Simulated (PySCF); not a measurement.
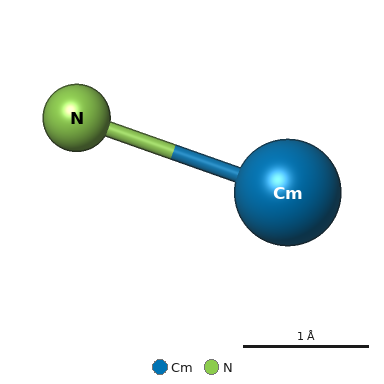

A diatomic species, drawn at its CCSD(T)/ANO-RCC-VDZP (ROHF) bond length. State: neutral, octet. Singly occupied orbitals: π↑↑ δ↑↑ φ↑↑ σ↑. Program: PySCF 2.14.0; spin-free X2C-1e, Gaussian nucleus.

Give the equilibrium distance, the harmonic wavenumber and the dissociation energy to ground-configuration atoms with CCSD(T)/ANO-RCC-VDZP (ROHF); HF/ANO-RCC-VDZP (ROHF); M06-2X/ANO-RCC-VDZP (UKS); PBE/ANO-RCC-VDZP (UKS); PBE0/ANO-RCC-VDZP (UKS); r2SCAN/ANO-RCC-VDZP (UKS); r2SCAN0/ANO-RCC-VDZP (UKS).

The species is CmN.

```tsv
level	r_e (Å)	ω_e (cm⁻¹)	D_e (eV)
CCSD(T)/ANO-RCC-VDZP (ROHF)	1.792	809	2.89
HF/ANO-RCC-VDZP (ROHF)	1.781	931	−1.20
M06-2X/ANO-RCC-VDZP (UKS)	1.848	720	3.04
PBE/ANO-RCC-VDZP (UKS)	1.794	806	5.43
PBE0/ANO-RCC-VDZP (UKS)	1.811	692	4.15
r2SCAN/ANO-RCC-VDZP (UKS)	1.800	767	4.64
r2SCAN0/ANO-RCC-VDZP (UKS)	1.843	680	3.68
```

The run warned: large T1 diagnostic; the curve is not smooth near the minimum. The determinant isn't a pure spin state (⟨S²⟩ up to 16.54).
